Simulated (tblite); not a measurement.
# Run report: C4H9GeO, geometry relaxation (part 1 of 2)

System: C4H9GeO, multiplicity 2.
Method: GFN2-xTB geometry optimisation, gas phase (tblite 0.8.0).

It belongs to a series of runs on one base structure; here: H added to sp2 C.

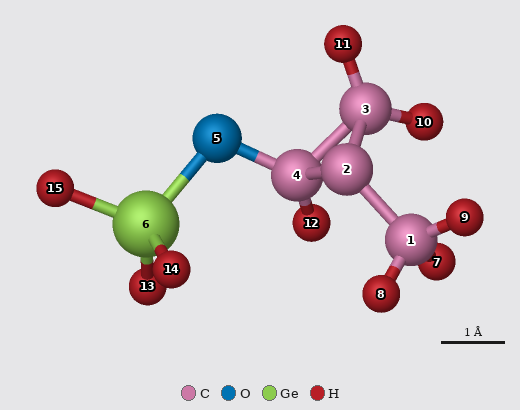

**Figure 1.** The structure as given in the input (ball-and-stick view, seen at a tilt; atoms are numbered from 1 in the order of the input). Sticks mark near contacts. Bond lengths as drawn: C–C 1.52 to 1.54 Å, C–H 1.11 to 1.12 Å, C–O 1.40 Å, Ge–H 1.54 to 1.56 Å and Ge–O 1.80 Å.

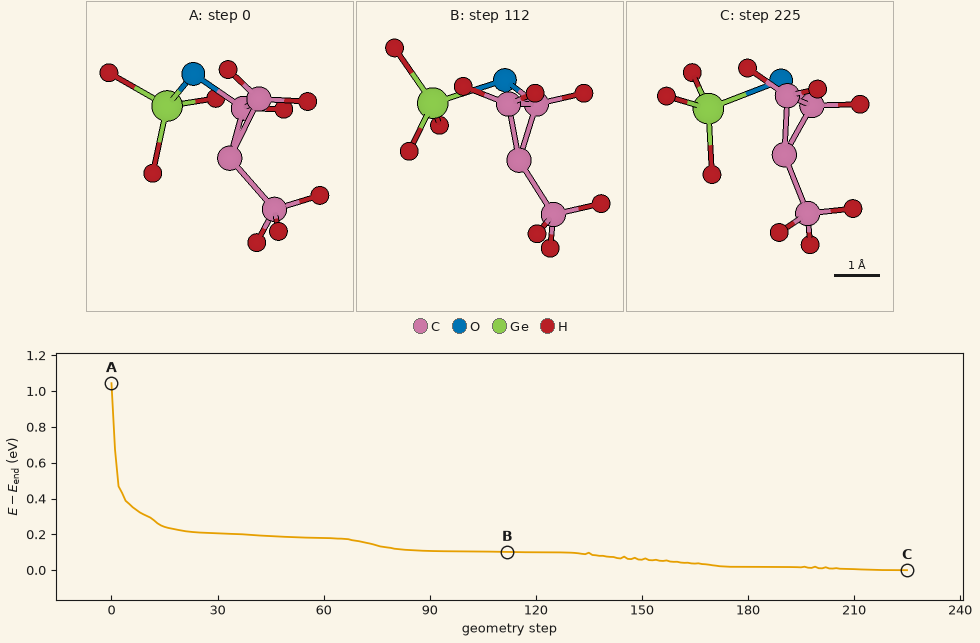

**Figure 2.** Frames of the relaxation (ball-and-stick view, seen at a tilt) above the curves, on which the letters mark them (steps are counted from 0).

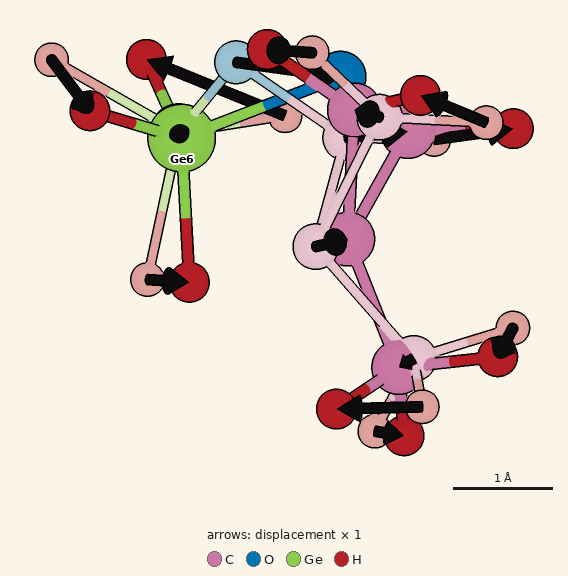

**Figure 3.** Start (faint) and end (solid) with the displacements as black arrows, at true length (ball-and-stick view, seen at a tilt). The two geometries are laid on each other by the best rigid fit. Over 225 geometry steps the energy falls by 1.045 eV. The largest force component goes from 4.3 to 0.007 eV/Å. H15 moves most after the best rigid fit: 1.94 Å. Largest moves by element: H 1.94 Å, O 1.46 Å, C 0.70 Å, Ge 0.25 Å. Among the contacts that change: C2–C3 1.541 → 1.468 Å, C2–C4 1.526 → 1.468 Å, Ge6–H15 1.558 → 1.502 Å, Ge6–H13 1.542 → 1.491 Å. Among the angles that change: C1–C2–C4 111.5° → 132.1°, C1–C2–C3 112.8° → 130.3°, C4–O5–Ge6 105.2° → 116.8°. (Atoms are counted from 1 in the order of the input.)

The input that produced these results follows, with the program's output.

Input file:
```
{"job": {"kind": "relax", "xc": "GFN2-xTB", "basis": "xTB"}, "charge": 0, "multiplicity": 2}
C     -1.872600    -0.102400    -0.718400
C     -1.018900     0.400600     0.432400
C     -0.868800    -0.636000     1.563100
C      0.264700    -0.413000     0.574600
O      1.320900     0.283000     1.179800
Ge     2.319500     0.904700    -0.184900
H     -1.778500    -1.187200    -0.914500
H     -1.589000     0.453500    -1.634500
H     -2.940000     0.118500    -0.491400
H     -1.437100    -1.586700     1.426200
H     -0.728000    -0.183500     2.561500
H      0.477700    -1.312000    -0.051900
H      2.905300    -0.282900    -0.975600
H      1.458000     1.783200    -1.120100
H      3.482300     1.768100     0.389600
```

The first line tells a small driver script what to run in tblite; the rest is the geometry in Å.

Run as:
```bash
OMP_NUM_THREADS=1 python <driver script> task.json out
```

Output:
```
step      E/eV     max force
  0    -517.33041    4.332
  1    -517.70078    2.093
  2    -517.90638    0.660
  3    -517.94331    0.609
  4    -517.98739    0.511
  5    -518.00458    0.399
  6    -518.02333    0.298
  7    -518.03747    0.315
  8    -518.05211    0.314
  9    -518.06277    0.249
 10    -518.07192    0.249
 11    -518.08145    0.249
 12    -518.09606    0.370
 13    -518.11309    0.335
 14    -518.12517    0.320
 15    -518.13314    0.253
 16    -518.13873    0.192
 17    -518.14283    0.187
 18    -518.14694    0.182
 19    -518.15072    0.198
 20    -518.15440    0.162
 21    -518.15771    0.145
 22    -518.16017    0.129
 23    -518.16205    0.141
 24    -518.16377    0.122
 25    -518.16502    0.092
 26    -518.16590    0.074
 27    -518.16687    0.079
 28    -518.16799    0.084
 29    -518.16910    0.083
 30    -518.16999    0.075
 31    -518.17065    0.054
 32    -518.17125    0.062
 33    -518.17190    0.062
 34    -518.17248    0.059
 35    -518.17298    0.056
 36    -518.17358    0.068
 37    -518.17458    0.075
 38    -518.17611    0.095
 39    -518.17795    0.100
 40    -518.17953    0.076
 41    -518.18065    0.079
 42    -518.18163    0.078
 43    -518.18273    0.075
 44    -518.18390    0.091
 45    -518.18501    0.088
 46    -518.18606    0.089
 47    -518.18702    0.077
 48    -518.18790    0.079
 49    -518.18875    0.072
 50    -518.18956    0.086
 51    -518.19033    0.091
 52    -518.19112    0.070
 53    -518.19194    0.073
 54    -518.19270    0.059
 55    -518.19326    0.052
 56    -518.19363    0.057
 57    -518.19386    0.065
 58    -518.19427    0.046
 59    -518.19471    0.035
 60    -518.19510    0.049
 61    -518.19560    0.071
 62    -518.19626    0.081
 63    -518.19753    0.103
 64    -518.19882    0.090
 65    -518.19906    0.159
 66    -518.20074    0.099
 67    -518.20203    0.095
 68    -518.20738    0.146
 69    -518.21065    0.223
 70    -518.21333    0.159
 71    -518.21788    0.144
 72    -518.22196    0.205
 73    -518.22598    0.136
 74    -518.23076    0.141
 75    -518.23685    0.331
 76    -518.24235    0.149
 77    -518.24531    0.131
 78    -518.24813    0.134
 79    -518.25059    0.131
 80    -518.25526    0.165
 81    -518.25744    0.129
 82    -518.25946    0.122
 83    -518.26118    0.081
 84    -518.26201    0.085
 85    -518.26337    0.082
 86    -518.26458    0.087
 87    -518.26562    0.086
 88    -518.26660    0.066
 89    -518.26730    0.064
 90    -518.26781    0.048
 91    -518.26827    0.054
 92    -518.26875    0.045
 93    -518.26907    0.040
 94    -518.26927    0.030
 95    -518.26940    0.034
 96    -518.26954    0.034
 97    -518.26966    0.026
 98    -518.26975    0.021
 99    -518.26984    0.022
100    -518.26995    0.034
101    -518.27007    0.038
102    -518.27020    0.030
103    -518.27036    0.029
104    -518.27056    0.035
105    -518.27083    0.041
106    -518.27117    0.049
107    -518.27154    0.050
108    -518.27193    0.054
109    -518.27232    0.061
110    -518.27272    0.060
111    -518.27310    0.055
112    -518.27344    0.059
113    -518.27378    0.062
114    -518.27415    0.062
115    -518.27448    0.049
116    -518.27471    0.032
117    -518.27482    0.026
118    -518.27486    0.030
119    -518.27494    0.021
120    -518.27501    0.017
121    -518.27508    0.015
122    -518.27515    0.017
123    -518.27522    0.021
124    -518.27530    0.023
125    -518.27540    0.027
126    -518.27558    0.034
127    -518.27584    0.046
128    -518.27618    0.063
129    -518.27664    0.085
130    -518.27743    0.114
131    -518.27868    0.141
132    -518.28062    0.153
133    -518.28369    0.178
134    -518.28579    0.167
135    -518.27749    0.591
136    -518.29016    0.095
137    -518.29185    0.109
138    -518.29508    0.102
139    -518.29494    0.416
140    -518.29899    0.141
141    -518.30085    0.119
142    -518.30159    0.398
143    -518.30737    0.057
144    -518.30976    0.055
145    -518.29929    0.535
146    -518.31200    0.060
147    -518.31333    0.065
148    -518.30576    0.508
149    -518.31550    0.068
150    -518.31672    0.069
151    -518.30934    0.435
152    -518.31877    0.064
153    -518.31987    0.078
154    -518.31704    0.395
155    -518.32237    0.077
156    -518.32360    0.078
157    -518.32066    0.351
158    -518.32690    0.059
159    -518.32851    0.065
160    -518.32818    0.286
161    -518.33259    0.069
162    -518.33415    0.074
163    -518.33358    0.234
164    -518.33724    0.068
165    -518.33832    0.089
166    -518.33671    0.237
167    -518.34088    0.105
168    -518.34210    0.107
169    -518.34449    0.212
170    -518.34778    0.138
171    -518.35008    0.111
172    -518.35305    0.125
173    -518.35423    0.086
174    -518.35523    0.071
175    -518.35622    0.039
176    -518.35636    0.027
177    -518.35648    0.026
178    -518.35657    0.023
179    -518.35660    0.019
180    -518.35665    0.018
181    -518.35669    0.019
182    -518.35671    0.017
183    -518.35674    0.017
184    -518.35679    0.013
185    -518.35684    0.017
186    -518.35691    0.024
187    -518.35699    0.029
188    -518.35710    0.030
189    -518.35722    0.029
190    -518.35735    0.027
191    -518.35747    0.024
192    -518.35764    0.025
193    -518.35790    0.045
194    -518.35839    0.077
195    -518.35924    0.114
196    -518.35576    0.393
197    -518.36129    0.069
198    -518.36244    0.061
199    -518.35557    0.512
200    -518.36417    0.035
201    -518.36482    0.037
202    -518.35867    0.464
203    -518.36563    0.045
204    -518.36616    0.056
205    -518.36374    0.381
206    -518.36712    0.060
207    -518.36761    0.072
208    -518.36774    0.262
209    -518.36883    0.092
210    -518.36926    0.088
211    -518.37045    0.136
212    -518.37105    0.061
213    -518.37169    0.048
214    -518.37218    0.092
215    -518.37303    0.044
216    -518.37362    0.073
217    -518.37410    0.076
218    -518.37442    0.081
219    -518.37461    0.080
220    -518.37484    0.025
221    -518.37494    0.016
222    -518.37501    0.022
223    -518.37505    0.014
224    -518.37507    0.010
225    -518.37508    0.008
```

Trajectory as extended XYZ (Å, eV, eV/Å), 15 of the 226 frames kept, from step=0 to step=225:
```
15
Properties=species:S:1:pos:R:3:forces:R:3 step=0 energy=-517.33041
C    -1.8726   -0.1024   -0.7184   -0.6460   1.4310  -0.0470
C    -1.0189    0.4006    0.4324    0.4320  -4.2830  -0.4880
C    -0.8688   -0.6360    1.5631   -0.7120   1.1890  -0.4380
C     0.2647   -0.4130    0.5746   -0.6920   0.7880   1.3190
O     1.3209    0.2830    1.1798    0.7520  -0.3830  -1.2890
Ge    2.3195    0.9047   -0.1849    0.6430   0.6070   0.0280
H    -1.7785   -1.1872   -0.9145    0.1200   0.5680   0.2480
H    -1.5890    0.4535   -1.6345   -0.2450  -0.3940   0.3390
H    -2.9400    0.1185   -0.4914    0.5800  -0.2090  -0.2830
H    -1.4371   -1.5867    1.4262    0.3110   1.0130   0.6410
H    -0.7280   -0.1835    2.5615   -0.0530  -0.8050  -0.6340
H     0.4777   -1.3120   -0.0519    0.1630   1.0340   0.0910
H     2.9053   -0.2829   -0.9756   -0.2630   0.2770   0.2530
H     1.4580    1.7832   -1.1201    0.1880  -0.3800   0.3530
H     3.4823    1.7681    0.3896   -0.5770  -0.4550  -0.0940
15
Properties=species:S:1:pos:R:3:forces:R:3 step=16 energy=-518.13873
C    -1.9522   -0.0900   -0.7902    0.0200  -0.0420   0.0030
C    -1.0417    0.0846    0.3561   -0.0930   0.0200  -0.0230
C    -0.8749   -0.6436    1.6206    0.0880  -0.0130  -0.0590
C     0.2784   -0.4817    0.6464   -0.0340  -0.0640  -0.1420
O     1.3632    0.3080    1.0359    0.0510  -0.0710  -0.0750
Ge    2.3896    0.9525   -0.2337   -0.0070   0.0530   0.0220
H    -1.9648   -1.1407   -1.1281   -0.0250   0.1800   0.0630
H    -1.6162    0.5246   -1.6280   -0.0770  -0.0560   0.0280
H    -2.9702    0.1940   -0.5167    0.0790  -0.0440  -0.0560
H    -1.3304   -1.6207    1.7633    0.0060   0.0940   0.0470
H    -0.7772   -0.0560    2.5240   -0.0410  -0.0730   0.0250
H     0.5832   -1.3309    0.0261   -0.0110  -0.1040   0.1450
H     2.9567   -0.1749   -1.0569    0.0090  -0.0190   0.0600
H     1.5349    1.7946   -1.1292    0.0280   0.1130  -0.0400
H     3.4170    1.6881    0.5458    0.0060   0.0260   0.0040
15
Properties=species:S:1:pos:R:3:forces:R:3 step=32 energy=-518.17125
C    -1.9799   -0.0966   -0.7995   -0.0320   0.0000  -0.0230
C    -1.0365    0.0002    0.3220   -0.0020   0.0450  -0.0420
C    -0.8676   -0.6355    1.6309    0.0140   0.0170  -0.0130
C     0.2752   -0.5671    0.6340   -0.0020  -0.0090  -0.0440
O     1.3616    0.2580    0.9477    0.0320  -0.0010   0.0200
Ge    2.4025    0.9860   -0.2549    0.0060   0.0130   0.0200
H    -2.0473   -1.1241   -1.1833    0.0030   0.0200   0.0350
H    -1.6532    0.5377   -1.6249    0.0070  -0.0230   0.0040
H    -2.9764    0.2165   -0.4908   -0.0120  -0.0260   0.0060
H    -1.3378   -1.5900    1.8473   -0.0050  -0.0090   0.0060
H    -0.7722   -0.0005    2.5006   -0.0040   0.0310   0.0320
H     0.5818   -1.4882    0.1342    0.0000  -0.0370  -0.0160
H     3.0232   -0.1068   -1.0817    0.0220   0.0160  -0.0210
H     1.6418    1.9196   -1.1545   -0.0350  -0.0150   0.0040
H     3.3804    1.6986    0.6086    0.0080  -0.0210   0.0310
15
Properties=species:S:1:pos:R:3:forces:R:3 step=48 energy=-518.18790
C    -2.0004   -0.1258   -0.7957    0.0210   0.0010   0.0200
C    -0.9902    0.0479    0.2622   -0.0240  -0.0060   0.0590
C    -0.8573   -0.5518    1.5962   -0.0240   0.0180   0.0100
C     0.2742   -0.6226    0.5844   -0.0120  -0.0470   0.0300
O     1.4346    0.0911    0.8838   -0.0100  -0.0160  -0.0150
Ge    2.4296    0.9922   -0.2331    0.0470   0.0000  -0.0030
H    -2.0641   -1.1776   -1.1003   -0.0240  -0.0160  -0.0060
H    -1.7488    0.4540   -1.6835    0.0320   0.0120   0.0110
H    -2.9791    0.1867   -0.4330    0.0050  -0.0140  -0.0340
H    -1.4120   -1.4532    1.8447    0.0040   0.0420   0.0020
H    -0.6928    0.0939    2.4488    0.0220   0.0170  -0.0340
H     0.4844   -1.5897    0.1257    0.0280  -0.0280  -0.0680
H     3.1707    0.0609   -1.1634   -0.0620   0.0270   0.0210
H     1.5986    1.9523   -1.0371    0.0000  -0.0070   0.0140
H     3.3482    1.6496    0.7359   -0.0010   0.0170  -0.0080
```

Time and hardware: the GFN2-xTB geometry optimisation behind this (15 atoms in its input) took 1 s of wall time on one thread of Arm Neoverse V2, with a peak memory of 0.18 GiB. The host was shared with other jobs.
